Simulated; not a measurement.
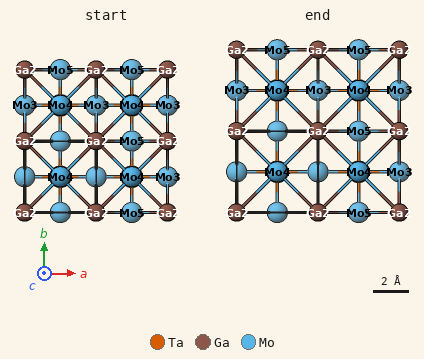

The structure of solid TaGaMo3 (a generated structure, set up in Pm-3m) (coarse preliminary run) before (left) and after (right) a relaxation, at one scale.

The picture is a ball-and-stick view of the cell of the calculation, repeated 2 × 2 × 1 with one cell outlined, seen along the c axis.

These are results of an electronic-structure code, DFT PBE, scalar-relativistic, plane waves, PAW, not measurements. Set-up: plane-wave cutoff 420 eV; k-point mesh 4 × 4 × 4; occupations gaussian; smearing width 0.1 eV; no spin polarisation; cell and atoms relaxed; force threshold 0.04 eV/Å; at most 70 steps.

What changed between the two?

Answer. The energy falls by 7.745 eV per cell of the calculation in 5 accepted moves (7 points after the start). All forces vanish by symmetry, so only the cell relaxes. Pressure: 103.30 GPa at the start and 0.11 GPa at the end. The SCF was repeated twice at an unchanged geometry on a basis and grid sized afresh for the cell, which shifted the energy by 71.9 meV per cell of the calculation at most. No atom moves by more than 0.005 Å relative to the cell. The volume changes by +47.7 %, with a = b = c 4.173 → 4.752 Å (+13.9 %). Among the contacts that change: Ga–Mo 2.950 → 3.360 Å, Mo–Mo 2.950 → 3.360 Å, Mo–Ta 2.086 → 2.376 Å. The space group stays Pm-3m (No. 221).

Limits of the set-up: the k-point mesh may be coarse for a cell with partly filled bands.

Run time: the PBE cell relaxation behind this (5 atoms in its input) took 25 s of wall time on one thread of Intel Xeon Platinum 8259CL (Skylake/Cascade Lake), with a peak memory of 0.43 GiB. The command was `dft run input.yaml --threads 1 --pin off --max-ram 2560MiB --backend cpu --events-out ev --progress --plain --runs-dir out`. The host was shared, so the time is rough. The program was a development build.
